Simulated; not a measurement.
```sh
dft run in.yaml --threads 2 --pin off --events-out ev --progress --plain --max-ram 4352MiB
```

```yaml
crystal:
  periodic: [false, false, false]
  atoms:
    - {symbol: C, position_ang: [-2.052825, 0.902424, -0.260829]}
    - {symbol: B, position_ang: [-0.877172, 0.187859, -0.423975]}
    - {symbol: O, position_ang: [0.226154, -0.490173, -0.588937]}
    - {symbol: Si, position_ang: [1.652449, -0.699071, 0.253197]}
    - {symbol: H, position_ang: [-2.909630, 0.483431, 0.252564]}
    - {symbol: H, position_ang: [-2.168403, 1.908061, -0.646296]}
    - {symbol: H, position_ang: [1.608895, 0.104506, 1.497025]}
    - {symbol: H, position_ang: [2.748886, -0.254136, -0.634396]}
    - {symbol: H, position_ang: [1.771647, -2.142902, 0.551650]}
basis:
  gaussian: {orbitals: def2-TZVPP}
correlation: {method: ccsd_t}
```

What structure does this define?

Formula CH₅BOSi. This geometry has Cs symmetry. Coordination: 1 C trigonal planar; 1 B linear; 1 O bent; 1 Si tetrahedral.

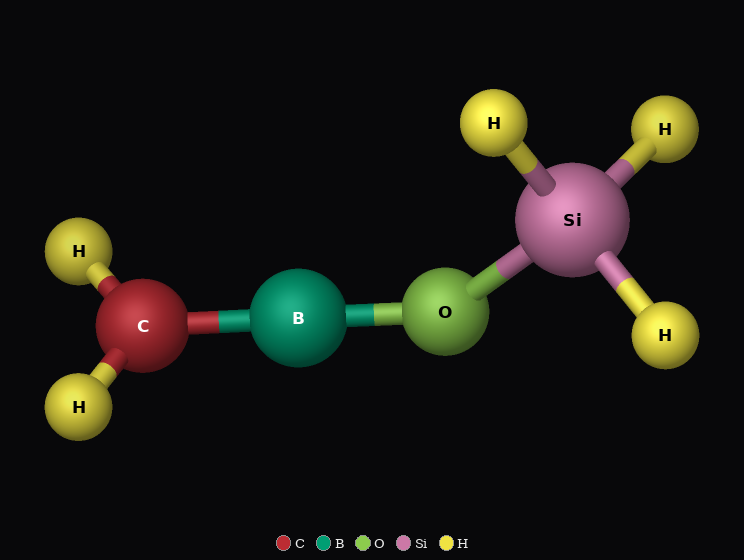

The CCSD(T)/def2-TZVPP run behind this (9 atoms in its input) needed 79 s on 2 threads of Arm Neoverse V1. The host was shared, and the program was a development build.
